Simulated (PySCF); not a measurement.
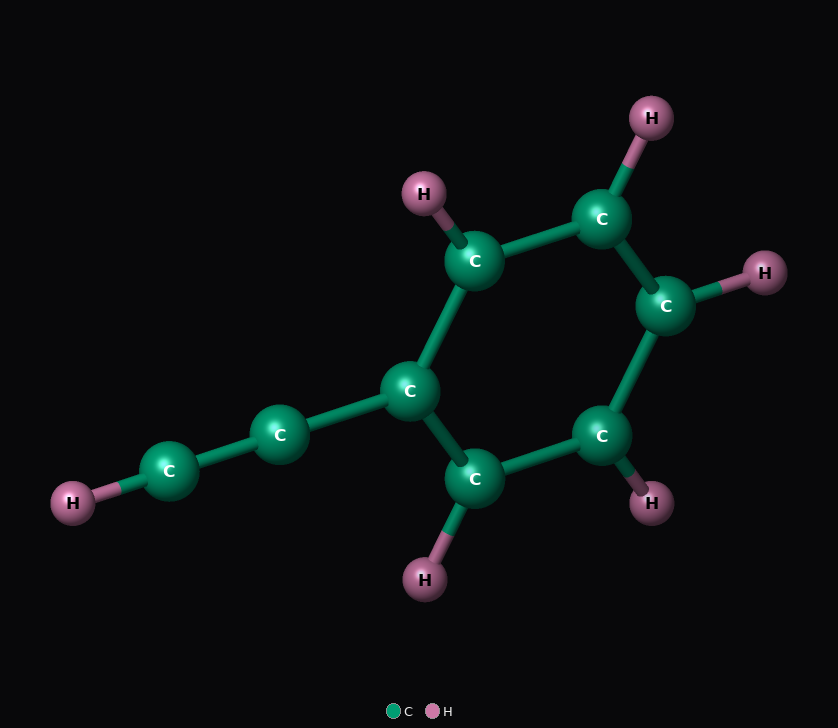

The computed structure is the end point of a GFN2-xTB optimisation. No frequency run is at hand to confirm it as a minimum. Method: ωB97X-D/def2-SVPD, gas phase (PySCF 2.14.0). Excitations: vertical, linear response.

What is the dipole moment?

Answer. 0.71 D.

Give the mean static polarisability at this level.

Answer. 91.9 bohr³.

What is the lowest vertical singlet excitation?

Answer. 5.26 eV.

Give the brightest of the 8 lowest singlets at this level.

Answer. 6.63 eV.

Run time: the TDDFT wB97X-D/def2-SVPD run behind this (14 atoms in its input) took 47 s on one thread (processor not recorded).
